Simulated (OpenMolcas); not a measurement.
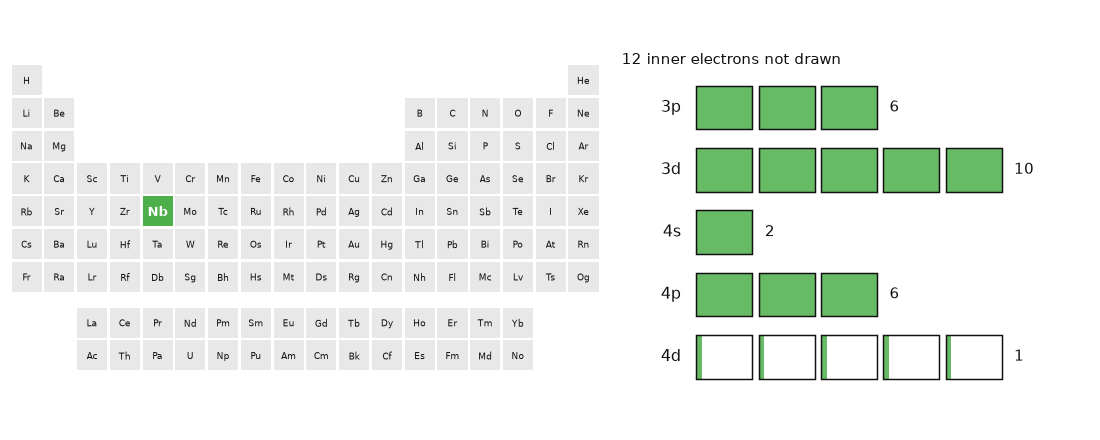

Left, the place of niobium in the periodic table; right, the outer shells of the leading configuration of the lowest level: a box for each of the 2l + 1 orbitals, shaded by the share of the shell that is filled, with the electron count at the right.

# Multiconfigurational calculation for Nb⁴⁺ complex

System: Nb⁴⁺ with 6 ligands (NH3; octahedron, 2.06 Å), with no charges around it.
Method: state-averaged SS-CASPT2, IPEA shift 0.25, imaginary shift 0.1 hartree, active space 1 electron in the shell 4d, basis ANO-RCC-VTZP on the metal and ANO-RCC-VDZP on the ligands, DKH2 scalar Hamiltonian, spin-orbit coupling by RASSI with atomic mean-field integrals (OpenMolcas).

## Input file
```
&GATEWAY
Coord
25

Nb 0.0 0.0 0.0
N 2.060000 0.000000 0.000000
H 2.442099 0.945728 0.000000
H 2.442099 -0.472864 0.819024
H 2.442099 -0.472864 -0.819024
N 0.000000 2.060000 0.000000
H 0.000000 2.442099 0.945728
H 0.819024 2.442099 -0.472864
H -0.819024 2.442099 -0.472864
N -2.060000 0.000000 0.000000
H -2.442099 -0.945728 0.000000
H -2.442099 0.472864 -0.819024
H -2.442099 0.472864 0.819024
N 0.000000 -2.060000 0.000000
H 0.000000 -2.442099 -0.945728
H -0.819024 -2.442099 0.472864
H 0.819024 -2.442099 0.472864
N 0.000000 0.000000 2.060000
H 0.945728 0.000000 2.442099
H -0.472864 0.819024 2.442099
H -0.472864 -0.819024 2.442099
N 0.000000 0.000000 -2.060000
H -0.945728 0.000000 -2.442099
H 0.472864 -0.819024 -2.442099
H 0.472864 0.819024 -2.442099
Basis=Nb.ANO-RCC-VTZP,H.ANO-RCC-VDZP,N.ANO-RCC-VDZP
Group=XYZ
NoMove
AngMom=0.0 0.0 0.0
AMFI
RICD
&SEWARD
&RASSCF
FileOrb=start.orb
Symmetry=1
Spin=2
nActEl=1 0 0
Inactive=24 24
Ras2=5 0
CIRoot=5 5 1
SDav=5
CIMx=300
Iter=150 100
PrWF=0.3
OrbListing=Nothing
MaxOrb=0
LevShft=1.0
>>> COPY $Project.JobIph JOB001
&RASSI
NrOfJobIphs=1 5
1 2 3 4 5
IphNames
JOB001
EJob
SpinOrbit
DIPRint=1.0
SOCoupling=1000.0
Subsets=2
Property=9
'ANGMOM' 1 'ANGMOM' 2 'ANGMOM' 3 'MLTPL  1' 1 'MLTPL  1' 2 'MLTPL  1' 3
'AMFI' 1 'AMFI' 2 'AMFI' 3
SOProperty=3
'ANGMOM' 1 'ANGMOM' 2 'ANGMOM' 3
>>> COPY JOB001 $Project.JobIph
&CASPT2
Multistate=5 1 2 3 4 5
NoMult
Frozen=12 12
IPEA=0.25
Imaginary=0.1
MaxIter=60
WThr=0.0 0.3 0.05
PrWF=0.5
NoMix
```

The file start.orb holds starting orbitals from an earlier step. A driver script formed the levels outside the program, from RASSI's spin-orbit matrix and the CASPT2 energies (for multi-state variants, the effective Hamiltonian), averaged over the components of each term or state. The log and the time are those of the CASPT2 step.

Hardware: 1 thread of Arm Neoverse V2, 24 GiB of memory available, shared host.

Command:
```bash
OMP_NUM_THREADS=1 MOLCAS_MEM=2457 MOLCAS_PROJECT=a pymolcas a.inp > a.log  # once for each step of the input, in one work folder
```

## Output (extracts)
```
--- CASPT2 ---
Orbital specifications:
      -----------------------

      Symmetry species                           1   2
                                                ag  au
      Frozen orbitals                           12  12
      Inactive orbitals                         12  12
      Active orbitals                            5   0
      Secondary orbitals                        94  95
      Deleted orbitals                           0   0
      Number of basis functions                123 119
Type of calculation                        SS-CASPT2
      Fock operator                              state-specific
      IPEA shift                                 0.25
      Real shift                                 0.00
      Imaginary shift                            0.10
      The input orbitals will be transformed to quasi-canonical
Reference energy:       -4152.7385555269
      E2 (Non-variational):      -1.2738370393
      Shift correction:          -0.0012986196
      E2 (Variational):          -1.2751356590
      Total energy:           -4154.0136911859
      Residual norm:              0.0000003515
      Reference weight:           0.72432
      Contributions to the CASPT2 correlation energy
      Active & Virtual Only:         -0.0000000002
      One Inactive Excited:          -0.0357810010
      Two Inactive Excited:          -1.2380560381
Reference energy:       -4152.7358875009
      E2 (Non-variational):      -1.2749854140
      Shift correction:          -0.0013089567
      E2 (Variational):          -1.2762943707
      Total energy:           -4154.0121818716
      Residual norm:              0.0000005211
      Reference weight:           0.72373
      Contributions to the CASPT2 correlation energy
      Active & Virtual Only:         -0.0000000002
      One Inactive Excited:          -0.0369293828
      Two Inactive Excited:          -1.2380560310
::    CASPT2 Root  1     Total energy:  -4154.01369119
::    CASPT2 Root  2     Total energy:  -4154.01218187
::    CASPT2 Root  3     Total energy:  -4154.01218546
::    CASPT2 Root  4     Total energy:  -4153.77932993
::    CASPT2 Root  5     Total energy:  -4153.77933406
```

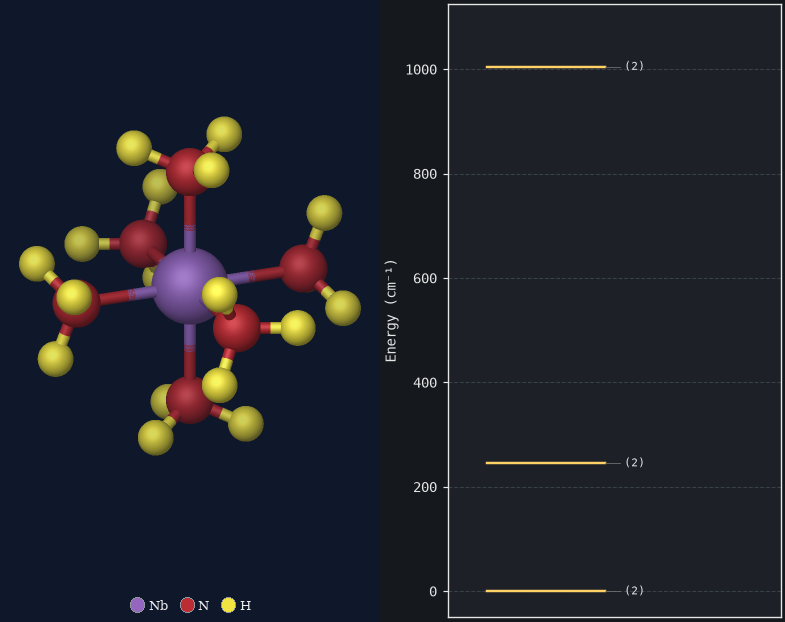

Nb⁴⁺ (4d) with 6 ligands, NH₃, at 2.06 Å (arrangement: octahedron, Ci), and its levels. Labels give the representation in O, Td, D4 or D3 as the site allows (double group for half-integer spin) where it could be assigned and, in brackets, the degeneracy; spin-free states, where drawn, share the zero of the spin-orbit levels. The ground level is a Kramers doublet, 100 % from states of spin multiplicity 2. Its principal g values are 0.56, 0.56 and 0.88. The next level lies at 245 cm⁻¹.

## Results in brief

```
                                 quantity                value
                                  outcome            converged
      energy of the lowest spin-free term  −4154.01369 hartree
    energy of the lowest spin-orbit level  −4154.01462 hartree
                CASPT2 correlation energy      −1.2751 hartree
largest spread among components of a term             0.9 cm⁻¹
                  lowest reference weight                0.724
                                wall time                 46 s
                              peak memory              0.4 GiB
```

## Notes

To bear in mind: covalent bonds, ligand orbitals missing from the active space; distances are set from ionic radii, not optimised.
